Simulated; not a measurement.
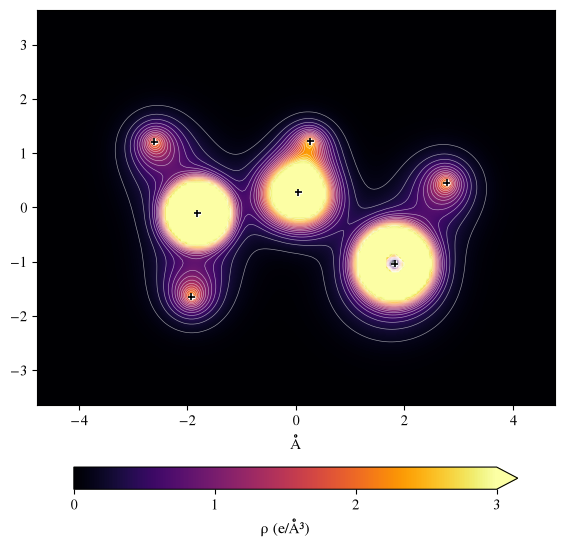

The electron density on a plane through atoms (crosses mark nuclei in the plane).

Computed with isolated molecule in a Gaussian basis; Kohn-Sham density functional theory, functional PBE0.

Candidates:
A. BH8NPSi (charge +1)
B. GaH6OSn (charge +1)
C. CClInO (charge −1, doublet)

Which candidate gave the map?

Candidate B: GaH6OSn on the plane of atoms Sn3, O2 and H7, which holds Ga, O, Sn and H. Ga–O (1.90 Å): the density is about 0.69 e/Å³ at the midpoint. Sn–O (2.21 Å): ρ is about 0.46 e/Å³ halfway.

Timing: 3 timed runs behind this (inputs of 4 to 12 atoms) needed 8.4 to 11 s of wall time each, on 2 threads of Intel Xeon Platinum 8259CL (Skylake/Cascade Lake). The hosts were shared with other jobs. The program was a development build.
